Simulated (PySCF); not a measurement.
## Run report: PH₃O, single-point calculation

System: PH₃O.
Method: CCSDT/STO-3G, RHF (PySCF 2.14.0).

The geometry comes from this level: GFN2-xTB.

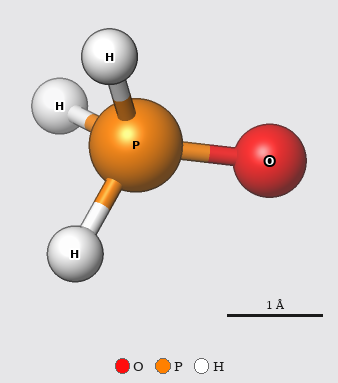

Figure 1. The structure as given in the input (ball-and-stick view, seen at a tilt). Bond lengths as drawn: H–P 1.39 Å and O–P 1.45 Å.

**Input (input.py)**
```python
from pyscf import gto, cc

system = gto.Mole()
system.atom = 'start.xyz'
system.max_memory = 1860
system.verbose = 3
system.charge = 0
system.spin = 0
system.basis = 'sto-3g'
system.build()

hf = system.RHF()
hf.conv_tol = 1e-10
hf.kernel()
if not hf.converged:
    hf = hf.newton().run(hf.mo_coeff, hf.mo_occ)

mycc = cc.CCSDT(hf, frozen=6)
mycc.kernel()
e_tot = mycc.e_tot
print(f'total energy: {e_tot:.8f} hartree')
```

**File start.xyz**
```
5

O     -1.381960    -0.328270     0.532950
P     -0.058510    -0.014650     0.022530
H      0.807060     0.564860     0.939400
H      0.663660    -1.098320    -0.454890
H     -0.030250     0.876380    -1.039990
```

Launched with:
```bash
OMP_NUM_THREADS=1 python input.py
```

**Output**
```
converged SCF energy = -412.3314600518
_make_eris_incore_RCCSDT

WARN: A large `blksize` is being used, which may cause large memory consumption
      for storing contraction intermediates. If memory is sufficient, consider using
      `pyscf.cc.rccsdt_highm.RCCSDT` instead.

RCCSDT converged
E(RCCSDT) = -412.447569555356   E_corr = -0.1161095035555253
E_corr(same-spin) = -0.0168518748510959
E_corr(oppo-spin) = -0.0992576287044295
total energy: -412.44756956 hartree
```

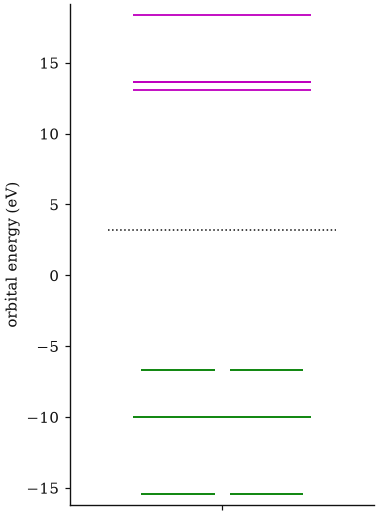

Figure 2. Orbital energies near the frontier (SCF reference); the dotted line parts filled from empty levels, and levels within 0.02 eV of each other stand side by side. Highest filled −6.70 eV, lowest empty 13.06 eV, 19.76 eV apart.

**Key numbers**

| quantity | value |
| --- | --- |
| outcome | converged |
| total energy | −412.447570 hartree |
| SCF energy | −412.331460 hartree |
| correlation energy | −0.116110 hartree |
| basis functions | 17 |
| T1 diagnostic | 0.021 |
| HOMO of the SCF reference | −6.70 eV |
| LUMO of the SCF reference | 13.06 eV |
| hardware | 1 thread of Arm Neoverse V2, 24 GiB of memory available, shared host |
| wall time | 0.95 s |
| peak memory | 0.12 GiB |

Also noted for this run: large T1 diagnostic.
